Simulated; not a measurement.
## Mo(110) / 5.0 Å vacuum / Mo(110): how fine must the k-mesh be?

How does the current of Mo(110) / 5.0 Å vacuum / Mo(110) move with the k-mesh?

Main program and level: unnamed code; plane-wave DFT, PBE, PAW files; density and current solved under bias between two reservoirs (Landauer), atoms on ideal sites.

### Step 1. Starting point

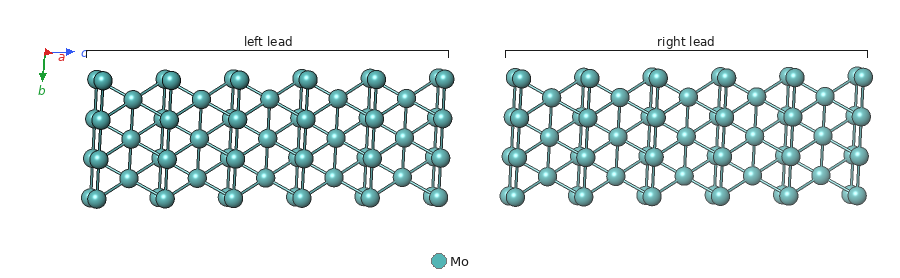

Start, viewed from the side, with the c axis across the page; molybdenum teal. 1×3×1 cells are drawn. Some periodic images of atoms are drawn too.

The cell holds 22 atoms: 22 Mo. Its edges and angles: a = 2.725 Å, b = 2.725 Å, c = 63.505 Å, α = 90.0°, β = 90.0°, γ = 109.5°. It derives from Mo. Regions: left lead, 11 atoms (11 Mo); right lead, 11 atoms (11 Mo). Vacuum lies along c.

### Step 2. Transmission mesh of span 12 Å

This rung takes 4×4 points for the density and 6×6 for the transmission; the ladder names a rung by the width, 12 Å, that the transmission's count times the spacing of lattice rows has to reach. The coarsest rung comes first, to see how wrong a quick look can be.

The input, input.yaml:

```yaml
crystal:
  lattice:
    - [1.5735, -2.2252650404, 0.0]
    - [1.5735, 2.2252650404, 0.0]
    - [0.0, 0.0, 63.5053008079]
  atoms:
    - { symbol: Mo, position: [0.0, 0.0, 0.110227019] }
    - { symbol: Mo, position: [0.5, 0.5, 0.1452676379] }
    - { symbol: Mo, position: [0.0, 0.0, 0.1803082567] }
    - { symbol: Mo, position: [0.5, 0.5, 0.2153488756] }
    - { symbol: Mo, position: [0.0, 0.0, 0.2503894944] }
    - { symbol: Mo, position: [0.5, 0.5, 0.2854301133] }
    - { symbol: Mo, position: [0.0, 0.0, 0.3204707321] }
    - { symbol: Mo, position: [0.5, 0.5, 0.355511351] }
    - { symbol: Mo, position: [0.0, 0.0, 0.3905519698] }
    - { symbol: Mo, position: [0.5, 0.5, 0.4255925886] }
    - { symbol: Mo, position: [0.0, 0.0, 0.4606332075] }
    - { symbol: Mo, position: [0.0, 0.0, 0.5393667925] }
    - { symbol: Mo, position: [0.5, 0.5, 0.5744074114] }
    - { symbol: Mo, position: [0.0, 0.0, 0.6094480302] }
    - { symbol: Mo, position: [0.5, 0.5, 0.644488649] }
    - { symbol: Mo, position: [0.0, 0.0, 0.6795292679] }
    - { symbol: Mo, position: [0.5, 0.5, 0.7145698867] }
    - { symbol: Mo, position: [0.0, 0.0, 0.7496105056] }
    - { symbol: Mo, position: [0.5, 0.5, 0.7846511244] }
    - { symbol: Mo, position: [0.0, 0.0, 0.8196917433] }
    - { symbol: Mo, position: [0.5, 0.5, 0.8547323621] }
    - { symbol: Mo, position: [0.0, 0.0, 0.889772981] }
kpoints:
  mp_grid: { grid: [4, 4, 1] }
hamiltonian:
  xc: pbe
scf:
  occupations: { method: fermi_dirac, width: 0.1 }
  max_iter: 80
output:
  current_voltage:
    leads: [[4, 6], [15, 17]]
    bias: [0.5]
    kmesh: [6, 6]
    de: 0.036
    electrode_ends: [10, 11]
  write_potential: true
  write_density: true
  volumetric_format: npy
```

Launch:

```bash
> dft run input.yaml --threads 4 --pin off --max-ram 15360MiB --backend cpu --events-out ev --progress --plain --runs-dir out
```

Numbers of over 12 decimals in the logs are rounded to 6 here.

The log of the run:

```text
Engine: dft, aarch64-unknown-linux-gnu
Pseudopotentials: kind: paw
Pseudopotential: Mo, paw, valence charge 14, recommended cutoff 420 eV (normal), Mo.paw
Functional definition: PBE
  parameter kappa = 0.804
  parameter beta = 0.066725
  exchange = pbe_x(kappa = kappa, mu = beta*pi^2/3)
  correlation = pbe_c(beta = beta)
Crystal: 22 atoms, lattice volume = 444.722 Å³
Basis set: ecut = 420 eV, 8823 PW (Γ)
Bands: 185, of which v1, the nominal top of the filled ones, is band 154 counted from 1 (153 counted from 0)
Symmetry: 8 space group operations
Space group: Cmmm (ITA 65), of the structure as read, at distance tolerance 7.6e-5 Å
k-points: 7 of 16
Non-local potential: Mo, projectors of the file, l = 0: 3, l = 1: 2, l = 2: 2, l = 3: 1
PAW form: soft (Blöchl's): semilocal exchange-correlation on the pseudo side does not see the compensation charge
PAW one-centre angular grid: Mo, 590 points (default); XC on 64 Gauss nodes
Initial density: superposition of atomic densities (neutral atoms: chi_scale 0, normalization atom), corrected by the library's trained network
Initial wavefunctions: pseudopotential atomic-orbital guess
Functional: x = pbe(κ = 0.804, μ = 0.219515), c = pbe(β = 0.066725)
SCF iter   1: F=—  HF=-109027.138347 eV  |F-HF|=—  |Δ(HF+E_count)|=         —  Δρ=4.98e-3  dr2=9.97e-1  ethr=1.77e-3  ⟨swp⟩=11.0  Hψ=6005  notcnv=0  defer=1
preconditioner: auto → LDOS  [metal: Δε(μ)=0.095 eV  Ē_g=4.133 eV  σ=0.100 eV  W_gap=0.23  n_scr=110 (ndim 8)  ℏωp=20.2 eV  f_vac=0.193  D(μ)=9.84/eV (n_scr^D=40)  β→1.0]
SCF iter   2: F=—  HF=-109027.117385 eV  |F-HF|=—  |Δ(HF+E_count)|=   2.10e-2  Δρ=2.56e-3  dr2=2.73e-1  ethr=3.24e-4  ⟨swp⟩=2.4  Hψ=1873  notcnv=0  defer=2
SCF iter   3: F=—  HF=-109027.104505 eV  |F-HF|=—  |Δ(HF+E_count)|=   1.29e-2  Δρ=7.20e-4  dr2=1.18e-2  ethr=8.86e-5  ⟨swp⟩=2.1  Hψ=1666  notcnv=0
SCF iter   4: F=—  HF=-109027.103094 eV  |F-HF|=—  |Δ(HF+E_count)|=   1.41e-3  Δρ=2.68e-4  dr2=1.15e-3  ethr=3.84e-6  ⟨swp⟩=3.3  Hψ=2153  notcnv=0
SCF iter   5: F=—  HF=-109027.103044 eV  |F-HF|=—  |Δ(HF+E_count)|=   4.97e-5  Δρ=8.89e-5  dr2=1.08e-4  ethr=3.74e-7  ⟨swp⟩=3.1  Hψ=1910  notcnv=0
SCF iter   6: F=—  HF=-109027.103054 eV  |F-HF|=—  |Δ(HF+E_count)|=   9.55e-6  Δρ=3.36e-5  dr2=1.38e-5  ethr=3.50e-8  ⟨swp⟩=2.6  Hψ=1860  notcnv=0
SCF iter   7: F=—  HF=-109027.103979 eV  |F-HF|=—  |Δ(HF+E_count)|=   9.25e-4  Δρ=1.26e-5  dr2=1.70e-6  ethr=4.49e-9  ⟨swp⟩=2.7  Hψ=1730  notcnv=0
SCF iter   8: F=—  HF=-109027.103979 eV  |F-HF|=—  |Δ(HF+E_count)|=   3.89e-7  Δρ=4.05e-6  dr2=1.24e-7  ethr=5.52e-10  ⟨swp⟩=2.9  Hψ=2027  notcnv=0
SCF iter   9: F=-109027.103979 eV  HF=-109027.103979 eV  |F-HF|=3.96e-9  |Δ(HF+E_count)|=   5.56e-8  Δρ=1.44e-6  dr2=1.44e-8  ethr=3.25e-11  ⟨swp⟩=22.3  Hψ=3959  notcnv=0
SCF 1 converged in 9 iterations: F = -109027.103979 eV  dr2 = 1.44e-8
  greatest PAW one-centre occupation: 0.998 electrons in one spin orbital (limit 2), on the Mo atom at site 21 (counted from 0), in its partial waves of l = 0
bias +0 V, iteration  1: dr2 4.03e-2 eV, mean Fermi level 15.3442 eV
bias +0 V, iteration  2: dr2 7.07e-3 eV, mean Fermi level 15.3472 eV
bias +0 V, iteration  3: dr2 1.35e-3 eV, mean Fermi level 15.3462 eV
bias +0 V, iteration  4: dr2 1.94e-5 eV, mean Fermi level 15.3465 eV
bias +0 V, iteration  5: dr2 1.37e-6 eV, mean Fermi level 15.3466 eV
bias +0 V, iteration  6: dr2 4.69e-7 eV, mean Fermi level 15.3466 eV
bias +0 V, iteration  7: dr2 4.39e-8 eV, mean Fermi level 15.3466 eV
bias +0.5 V, iteration  1: dr2 1.25e2 eV, mean Fermi level 15.3018 eV
bias +0.5 V, iteration  2: dr2 1.25e1 eV, mean Fermi level 15.3352 eV
bias +0.5 V, iteration  3: dr2 6.41e-1 eV, mean Fermi level 15.3463 eV
bias +0.5 V, iteration  4: dr2 3.44e-2 eV, mean Fermi level 15.3465 eV
bias +0.5 V, iteration  5: dr2 8.81e-3 eV, mean Fermi level 15.3459 eV
bias +0.5 V, iteration  6: dr2 8.71e-4 eV, mean Fermi level 15.3461 eV
bias +0.5 V, iteration  7: dr2 1.26e-4 eV, mean Fermi level 15.3462 eV
bias +0.5 V, iteration  8: dr2 1.18e-5 eV, mean Fermi level 15.3463 eV
bias +0.5 V, iteration  9: dr2 1.65e-6 eV, mean Fermi level 15.3463 eV
bias +0.5 V, iteration 10: dr2 5.63e-7 eV, mean Fermi level 15.3464 eV
bias +0.5 V, iteration 11: dr2 1.56e-7 eV, mean Fermi level 15.3464 eV
bias +0.5 V, iteration 12: dr2 3.21e-8 eV, mean Fermi level 15.3464 eV
transmission: 57 of 533 steps passed
transmission: 107 of 533 steps passed
[...]
transmission: 533 of 533 steps passed
WARN: The output density's exchange-correlation potential varies sharply where the density is thin. Do not read a vacuum level from v_tot or v_xc, or from such a field of the output density. On a cell that repeats whose density bears no net charge and no dipole along the vacuum's axis use v_es (v_loc + v_h of the components); under efield.dipole_correction with no amplitude use v_es + v_field, which holds any externa [...]
SCF converged after 9 iterations
Free energy (F): -109027.103979 eV
Harris-Foulkes:  -109027.103979 eV  (|F-HF|=3.96e-9)
Internal energy: -109026.749917 eV  (E = F + TS)
E sigma→0 (E₀):  -109026.926948 eV
Entropy (-TS):   -0.354062 eV (-16.094 meV/atom)
Fermi energy:    15.346904 eV
--- Per-component energies (eV) ---
  E_band       = -2958.181893
  E_kinetic    = 9694.715208
  E_local      = -385833.061477  (includes V_loc(G=0)·N_el)
  E_nonlocal   = 3143.553784
  E_hartree    = 189118.272058
  E_xc         = -4032.498668
  E_vxc        = -5032.319369  (∫ρ·V_xc dr)
  E_paw        = -70428.327951  (= ΣΔE_a)
  E_vpaw       = -3167.584008  (= ΣTr[D̂ρ^β])
  E_aug_tail   = 0.000921  (compensation charges beyond the density's cutoff)
  E_ewald      = 149310.596207
  E_smearing   = -0.354062  (= −TS)
  E_closure    = -0.000000  (closes the sum)
  Σ components = -109027.103979   (vs F -109027.103979, Δ=0.00e0)
--- Band table (eV; the first three rows and the last of 7) ---
  k-point 0: bands = [... 150 lower, 14.4727, 14.6636, 14.6638, 14.7028, 15.0846, 15.1879, 15.1882, 15.3728, ... 27 higher]
  k-point 1: bands = [... 150 lower, 14.0033, 14.1689, 14.1689, 14.3272, 15.6443, 15.8410, 15.8410, 16.0030, ... 27 higher]
  k-point 2: bands = [... 150 lower, 16.6924, 16.6925, 16.7010, 16.7011, 16.7552, 16.7794, 16.7920, 16.7923, ... 27 higher]
  k-point 6: bands = [... 150 lower, 16.1257, 16.1265, 16.3450, 16.3820, 16.5892, 16.5933, 16.6012, 16.6043, ... 27 higher]
--- Current–voltage curve ---
  leads      : [4, 6] from 7.00 to 29.25 and [15, 17] from 34.25 to 56.51 Å, reservoirs outside 21.16 and 42.34
  electrodes : end at 29.25 and 34.25 Å
  density    : 333 bands, filled at a thermal energy of 1.000e-1 eV; current at 300 K
  bias (V)   current (A)   every other point   every other energy   edges, levels   drop (V)   electrons moved   misfit (meV)   iterations
        +0      0.0000e0            0.0000e0             0.0000e0        0.0000e0     +0.000            0.00e0           38.2   7
      +0.5     6.9947e-6           4.6458e-6            6.9679e-6       6.9159e-8     +0.445           6.52e-3           56.4   12
  At 0 V the conductance is 2.0077e-5 S, 2.8669e14 S/m².
```

It took 3.5 min on 4 threads of Arm Neoverse V1, shared host; peak memory 4 GiB.

The run finished; it serves as a test, and its numbers are not taken as the result.

### Step 3. Transmission mesh of span 25 Å

This rung takes 8×8 points for the density and 10×10 for the transmission; the ladder names a rung by the width, 25 Å, that the transmission's count times the spacing of lattice rows has to reach.

Edit input.yaml of step 2 so:

```diff
@@ -29,3 +29,3 @@
 kpoints:
-  mp_grid: { grid: [4, 4, 1] }
+  mp_grid: { grid: [8, 8, 1] }
 hamiltonian:
@@ -39,3 +39,3 @@
     bias: [0.5]
-    kmesh: [6, 6]
+    kmesh: [10, 10]
     de: 0.036
```

The log of the run:

```text
[...]
Crystal: 22 atoms, lattice volume = 444.722 Å³
Basis set: ecut = 420 eV, 8823 PW (Γ)
Bands: 185, of which v1, the nominal top of the filled ones, is band 154 counted from 1 (153 counted from 0)
Symmetry: 8 space group operations
[...]
k-points: 21 of 64
[...]
SCF iter   1: F=—  HF=-109027.704501 eV  |F-HF|=—  |Δ(HF+E_count)|=         —  Δρ=4.41e-3  dr2=9.38e-1  ethr=1.77e-3  ⟨swp⟩=8.9  Hψ=17424  notcnv=0  defer=1
[...]
SCF iter   8: F=-109027.688238 eV  HF=-109027.688238 eV  |F-HF|=3.36e-8  |Δ(HF+E_count)|=   3.82e-8  Δρ=2.56e-6  dr2=7.06e-8  ethr=3.25e-11  ⟨swp⟩=10.2  Hψ=12020  notcnv=0
SCF 1 converged in 8 iterations: F = -109027.688238 eV  dr2 = 7.06e-8
[...]
bias +0 V, iteration  1: dr2 1.65e-2 eV, mean Fermi level 15.3121 eV
bias +0 V, iteration  2: dr2 1.04e-3 eV, mean Fermi level 15.3133 eV
bias +0 V, iteration  3: dr2 1.43e-4 eV, mean Fermi level 15.3140 eV
bias +0 V, iteration  4: dr2 2.64e-6 eV, mean Fermi level 15.3142 eV
bias +0 V, iteration  5: dr2 3.23e-7 eV, mean Fermi level 15.3143 eV
bias +0 V, iteration  6: dr2 5.12e-8 eV, mean Fermi level 15.3143 eV
bias +0.5 V, iteration  1: dr2 2.56e2 eV, mean Fermi level 15.2885 eV
bias +0.5 V, iteration  2: dr2 4.14e1 eV, mean Fermi level 15.3131 eV
bias +0.5 V, iteration  3: dr2 3.46e0 eV, mean Fermi level 15.3179 eV
bias +0.5 V, iteration  4: dr2 3.08e-2 eV, mean Fermi level 15.3182 eV
bias +0.5 V, iteration  5: dr2 1.81e-3 eV, mean Fermi level 15.3179 eV
bias +0.5 V, iteration  6: dr2 4.00e-4 eV, mean Fermi level 15.3179 eV
bias +0.5 V, iteration  7: dr2 7.51e-5 eV, mean Fermi level 15.3178 eV
bias +0.5 V, iteration  8: dr2 6.13e-6 eV, mean Fermi level 15.3178 eV
bias +0.5 V, iteration  9: dr2 9.06e-7 eV, mean Fermi level 15.3178 eV
bias +0.5 V, iteration 10: dr2 1.06e-7 eV, mean Fermi level 15.3178 eV
bias +0.5 V, iteration 11: dr2 8.14e-9 eV, mean Fermi level 15.3178 eV
transmission: 139 of 1271 steps passed
transmission: 262 of 1271 steps passed
[...]
transmission: 1271 of 1271 steps passed
[...]
SCF converged after 8 iterations
Free energy (F): -109027.688238 eV
[...]
Internal energy: -109027.126578 eV  (E = F + TS)
E sigma→0 (E₀):  -109027.407408 eV
Entropy (-TS):   -0.561660 eV (-25.530 meV/atom)
Fermi energy:    15.312494 eV
[...]
--- Band table (eV; the first three rows and the last of 21) ---
  k-point 0: bands = [... 150 lower, 14.4551, 14.6513, 14.6515, 14.6875, 15.0655, 15.1706, 15.1709, 15.3595, ... 27 higher]
  k-point 1: bands = [... 150 lower, 14.4369, 14.5342, 14.6936, 14.7493, 14.8131, 14.9461, 15.0928, 15.1886, ... 27 higher]
  k-point 2: bands = [... 150 lower, 13.8786, 14.0432, 14.0433, 14.1850, 15.5726, 15.7875, 15.7876, 15.9597, ... 27 higher]
  k-point 20: bands = [... 150 lower, 16.1111, 16.1120, 16.3147, 16.3525, 16.5606, 16.5647, 16.5817, 16.5846, ... 27 higher]
--- Current–voltage curve ---
[...]
electrodes : end at 29.25 and 34.25 Å
  density    : 355 bands, filled at a thermal energy of 1.000e-1 eV; current at 300 K
[...]
At 0 V the conductance is 1.5988e-5 S, 2.2831e14 S/m².
```

The job ended after 10 min (4 threads; peak memory 5.9 GiB; 38 min of CPU time).

The run finished; it serves as a test, and its numbers are not taken as the result.

### Step 4. Transmission mesh of span 50 Å

This rung takes 8×8 points for the density and 20×20 for the transmission; the ladder names a rung by the width, 50 Å, that the transmission's count times the spacing of lattice rows has to reach.

Edit input.yaml of step 3 so:

```diff
@@ -39,3 +39,3 @@
     bias: [0.5]
-    kmesh: [10, 10]
+    kmesh: [20, 20]
     de: 0.036
```

The log of the run:

```text
[...]
Crystal: 22 atoms, lattice volume = 444.722 Å³
Basis set: ecut = 420 eV, 8823 PW (Γ)
Bands: 185, of which v1, the nominal top of the filled ones, is band 154 counted from 1 (153 counted from 0)
Symmetry: 8 space group operations
[...]
k-points: 21 of 64
[...]
SCF iter   1: F=—  HF=-109027.704501 eV  |F-HF|=—  |Δ(HF+E_count)|=         —  Δρ=4.41e-3  dr2=9.38e-1  ethr=1.77e-3  ⟨swp⟩=8.9  Hψ=17424  notcnv=0  defer=1
[...]
SCF iter   8: F=-109027.688238 eV  HF=-109027.688238 eV  |F-HF|=3.36e-8  |Δ(HF+E_count)|=   3.82e-8  Δρ=2.56e-6  dr2=7.06e-8  ethr=3.25e-11  ⟨swp⟩=10.2  Hψ=12020  notcnv=0
SCF 1 converged in 8 iterations: F = -109027.688238 eV  dr2 = 7.06e-8
[...]
bias +0 V, iteration  1: dr2 1.65e-2 eV, mean Fermi level 15.3121 eV
bias +0 V, iteration  2: dr2 1.04e-3 eV, mean Fermi level 15.3133 eV
bias +0 V, iteration  3: dr2 1.43e-4 eV, mean Fermi level 15.3140 eV
bias +0 V, iteration  4: dr2 2.64e-6 eV, mean Fermi level 15.3142 eV
bias +0 V, iteration  5: dr2 3.23e-7 eV, mean Fermi level 15.3143 eV
bias +0 V, iteration  6: dr2 5.12e-8 eV, mean Fermi level 15.3143 eV
bias +0.5 V, iteration  1: dr2 2.56e2 eV, mean Fermi level 15.2885 eV
bias +0.5 V, iteration  2: dr2 4.14e1 eV, mean Fermi level 15.3131 eV
bias +0.5 V, iteration  3: dr2 3.46e0 eV, mean Fermi level 15.3179 eV
bias +0.5 V, iteration  4: dr2 3.08e-2 eV, mean Fermi level 15.3182 eV
bias +0.5 V, iteration  5: dr2 1.81e-3 eV, mean Fermi level 15.3179 eV
bias +0.5 V, iteration  6: dr2 4.00e-4 eV, mean Fermi level 15.3179 eV
bias +0.5 V, iteration  7: dr2 7.51e-5 eV, mean Fermi level 15.3178 eV
bias +0.5 V, iteration  8: dr2 6.13e-6 eV, mean Fermi level 15.3178 eV
bias +0.5 V, iteration  9: dr2 9.06e-7 eV, mean Fermi level 15.3178 eV
bias +0.5 V, iteration 10: dr2 1.06e-7 eV, mean Fermi level 15.3178 eV
bias +0.5 V, iteration 11: dr2 8.14e-9 eV, mean Fermi level 15.3178 eV
transmission: 467 of 4551 steps passed
transmission: 918 of 4551 steps passed
[...]
transmission: 4551 of 4551 steps passed
[...]
SCF converged after 8 iterations
Free energy (F): -109027.688238 eV
[...]
Internal energy: -109027.126578 eV  (E = F + TS)
E sigma→0 (E₀):  -109027.407408 eV
Entropy (-TS):   -0.561660 eV (-25.530 meV/atom)
Fermi energy:    15.312494 eV
[...]
--- Band table (eV; the first three rows and the last of 21) ---
  k-point 0: bands = [... 150 lower, 14.4551, 14.6513, 14.6515, 14.6875, 15.0655, 15.1706, 15.1709, 15.3595, ... 27 higher]
  k-point 1: bands = [... 150 lower, 14.4369, 14.5342, 14.6936, 14.7493, 14.8131, 14.9461, 15.0928, 15.1886, ... 27 higher]
  k-point 2: bands = [... 150 lower, 13.8786, 14.0432, 14.0433, 14.1850, 15.5726, 15.7875, 15.7876, 15.9597, ... 27 higher]
  k-point 20: bands = [... 150 lower, 16.1111, 16.1120, 16.3147, 16.3525, 16.5606, 16.5647, 16.5817, 16.5846, ... 27 higher]
--- Current–voltage curve ---
[...]
electrodes : end at 29.25 and 34.25 Å
  density    : 355 bands, filled at a thermal energy of 1.000e-1 eV; current at 300 K
[...]
At 0 V the conductance is 1.5410e-5 S, 2.2005e14 S/m².
```

Run time: 14 min. Hardware: 4 threads; peak memory 5.9 GiB.

This step gave:

```
free energy                               : -109027.6882 eV
energy at zero smearing                   : -109027.4074 eV
Fermi energy                              : 15.31 eV
conductance at 0 V                        : 2.20e14 S/m²
conductance at 0 V per cell               : 0.1989 G₀
current at 0.5 V                          : 5.61e-6 A
voltage drop at 0.5 V                     : 0.4335 V
cell area                                 : 7.003 Å²
I/V at the lowest positive bias, per cell : 0.1449 G₀
```

Cell area 7.003 Å². The current through one cell, I by bias:

```
bias (V)  current through one cell, I (μA)
   0.000                                 0
   0.500                              5.61
```

Curves for up to five of the biases; the window between the two Fermi levels is ±V/2. The transmission per spin, zone mean by energy, zero at the mean Fermi level; read off at these points:

```
energy (eV)    0 V   0.5 V
     -0.540      -  0.0874
     -0.468      -   0.103
     -0.396      -   0.110
     -0.360      -   0.119
     -0.288  0.139   0.125
     -0.216  0.143   0.127
     -0.144  0.152   0.123
     -0.108  0.156   0.138
     -0.036  0.185   0.139
      0.000  0.200   0.141
      0.036  0.219   0.151
      0.108  0.204   0.149
      0.144  0.208   0.158
      0.216  0.209   0.176
      0.288  0.234   0.181
      0.360      -   0.194
      0.396      -   0.197
      0.468      -   0.199
      0.540      -   0.189
```

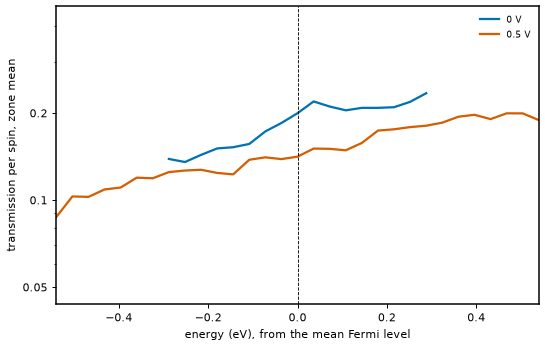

Transmission per spin, zone mean against energy.

Table of open channels of the leads at 0 V, zone mean by energy, zero at the Fermi level:

```
energy (eV)  channels left  channels right
     -0.288           1.06            1.06
     -0.252              1               1
     -0.216           0.99            0.99
     -0.180           1.01            1.01
     -0.144           0.99            0.99
     -0.108           1.01            1.01
     -0.072           1.05            1.05
     -0.036           1.07            1.07
      0.000            1.1             1.1
      0.036           1.08            1.08
      0.072           1.06            1.06
      0.108           1.07            1.07
      0.144           1.14            1.14
      0.180           1.16            1.16
      0.216           1.16            1.16
      0.252           1.23            1.23
      0.288           1.26            1.26
```

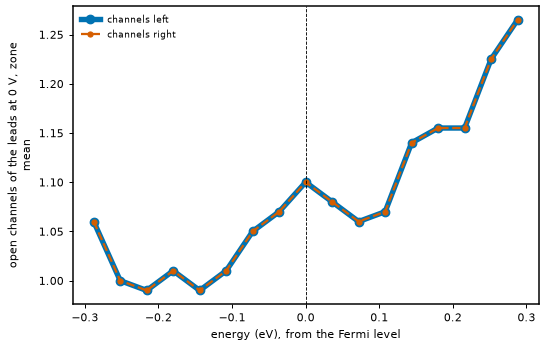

Open channels of the leads at 0 V, zone mean, plotted against energy.

Table of Hartree potential energy less that at 0 V, planar mean, 0.5 V by z:

```
z (Å)  Hartree potential energy less that at 0 V, planar mean, 0.5 V (eV)
    5                                                               0.242
   10                                                               0.253
   15                                                               0.242
   20                                                               0.225
   25                                                               0.209
   30                                                               0.188
   35                                                              -0.195
   40                                                              -0.204
   45                                                              -0.224
   50                                                              -0.240
   55                                                              -0.246
   60                                                              -0.173
```

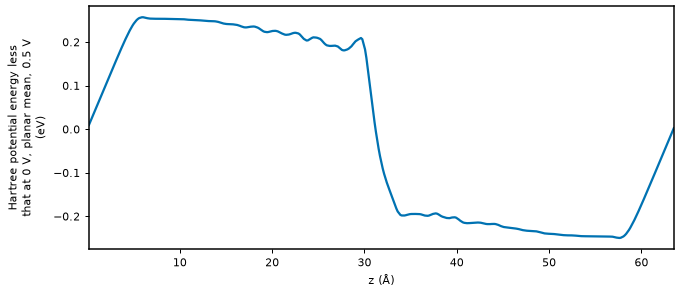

Hartree potential energy less that at 0 V, planar mean, 0.5 V against z.

The biased cycles converged, and the potential of a lead differs from one period to the next by at most 99 meV, more than the few hundredths of an eV wanted.

[end of part 1 of 2]

[Logs are printed without paths, hosts, clocks, repeated set-up lines and the standing remarks that a program may print on its own settings, such as how far it seeks lower states.]

[Hosts, paths, dates, database ids (printed as entryN), source tags and the programs' standing remarks are cut or masked in the printed files.]
